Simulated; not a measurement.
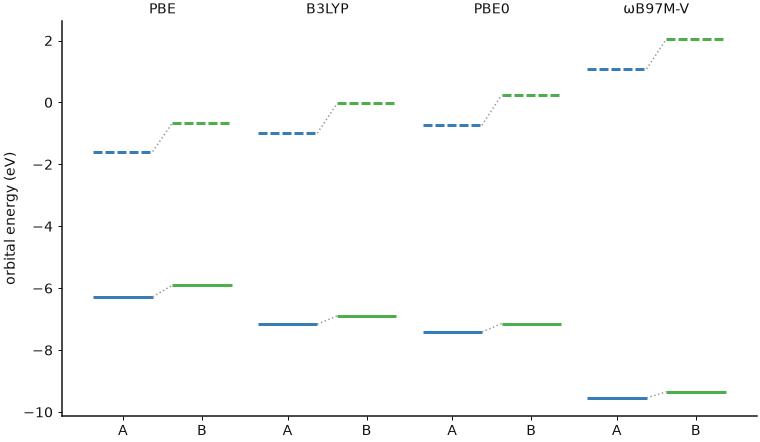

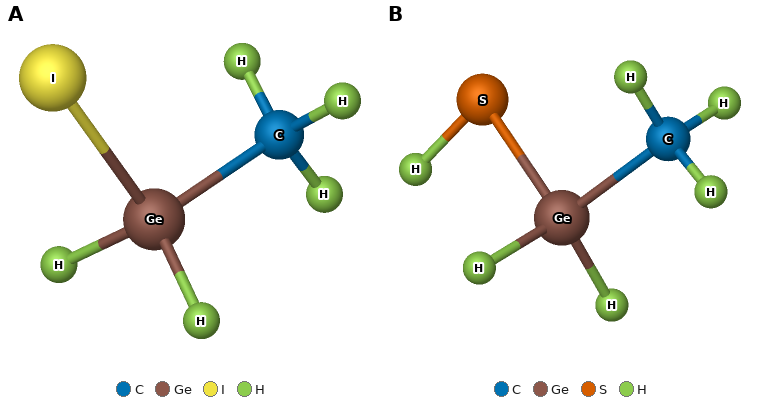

One change: A, CH₅GeI (SMILES [CH3][GeH2][I]), becomes B, CH₆GeS (SMILES [CH3][GeH2][SH]). I on Ge is replaced by SH. HOMO (solid) and LUMO (dashed) computed in def2-TZVPP at PBE0-D4/def2-TZVP geometries, both minima by their frequencies, gas phase. Empty levels above zero depend strongly on the basis.

**What does the change do to HOMO and LUMO?**

PBE: the HOMO rises by 0.38 eV, the LUMO rises by 0.93 eV, and the separation goes from 4.69 to 5.24 eV. B3LYP: the HOMO rises by 0.27 eV, the LUMO rises by 0.96 eV, and the separation goes from 6.17 to 6.86 eV. PBE0: the HOMO rises by 0.27 eV, the LUMO rises by 0.98 eV, and the separation goes from 6.68 to 7.38 eV. ωB97M-V: the HOMO rises by 0.20 eV, the LUMO rises by 0.96 eV, and the separation goes from 10.62 to 11.39 eV.

**Do the functionals agree on the effect?**

They agree on the direction for both levels; the HOMO shift lies between 0.20 and 0.38 eV and the LUMO shift between 0.93 and 0.98 eV, while the separations themselves differ by up to 6.1 eV between functionals.

Known limits of this run: core potentials past krypton; spin-orbit coupling is left out, and with I it can shift these values.
